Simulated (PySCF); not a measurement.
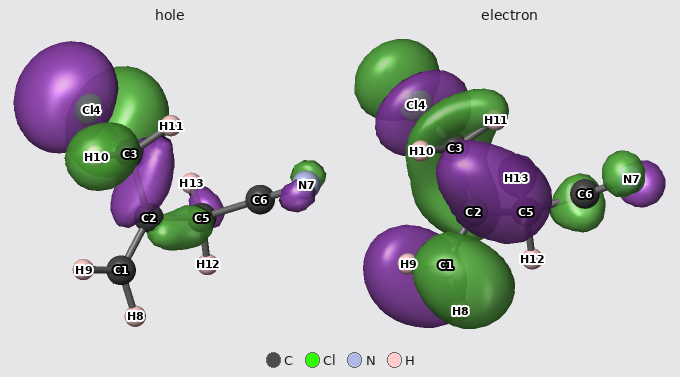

Figure 1: C₅H₆ClN, SMILES `C=C(CCl)CC#N`. Leading natural transition orbital pair of S₂ (full linear response singlet states); the surfaces enclose about 85 % of each orbital's density.

PySCF calculation, PBE0/def2-SVP, gas phase; geometry: GFN2-xTB. No frequency check shows the geometry to be a minimum. GFN2-xTB bond lengths at metals and heavier atoms can be off by up to 0.1 Å and shapes distorted, which carries into these values. Without diffuse functions Rydberg states are missing, so the states' numbers hold for this basis only.

### Characterise the state.

6.54 eV (189 nm), f = 0.013, charge transfer, whose energy this functional puts too low; the leading pair carries 100 %; hole on Cl4 (75 %) and C3 (7 %), electron on C1 (29 %), C2 (21 %) and Cl4 (17 %); their centroids lie 2.0 Å apart; S₁ lies within 0.1 eV of it. In canonical orbitals it is mainly HOMO−2 → LUMO (53 %). The HOMO–LUMO gap is 7.46 eV.

Cost: the PySCF run behind this (13 atoms in its input) took 7.5 min of wall time on one thread of Intel Xeon. The host was shared with other jobs, which can slow a run.
